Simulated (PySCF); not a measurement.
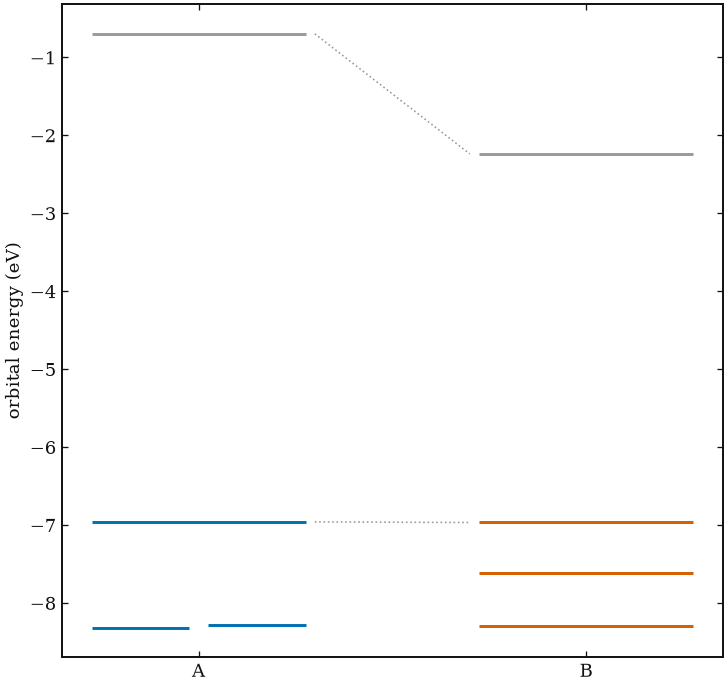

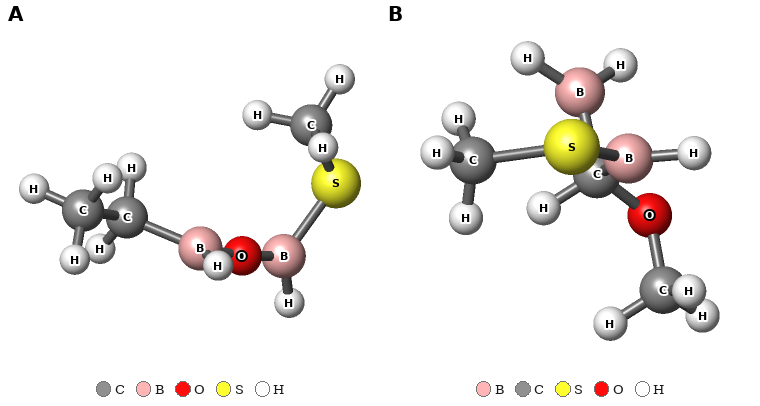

Related molecules: A is C₃H₁₀B₂OS, SMILES CCBOBSC; B is C₃H₁₀B₂OS, SMILES B[C@H](BSC)OC. Frontier orbital energies, B3LYP/def2-SVPD, PySCF, at a GFN2-xTB geometry (no frequency check); drawn are at most three filled levels and, in grey, the LUMO with any level within 0.03 eV of it; dotted lines join the HOMOs and the LUMOs.

Question: What does the change do to the frontier levels?

Answer: From A to B the HOMO hardly moves and the LUMO falls by 1.54 eV, so the separation goes from 6.26 to 4.73 eV.

Limits of at least one run: one conformer of a flexible molecule; the tight-binding geometry is rougher than a DFT one and adds to the error.

Of two timed runs behind this (TDDFT B3LYP/def2-SVPD; inputs of 17 atoms), the shorter took 76 s of wall time and the longer 90 s, on one thread of Arm Neoverse N1. The hosts were shared with other jobs.
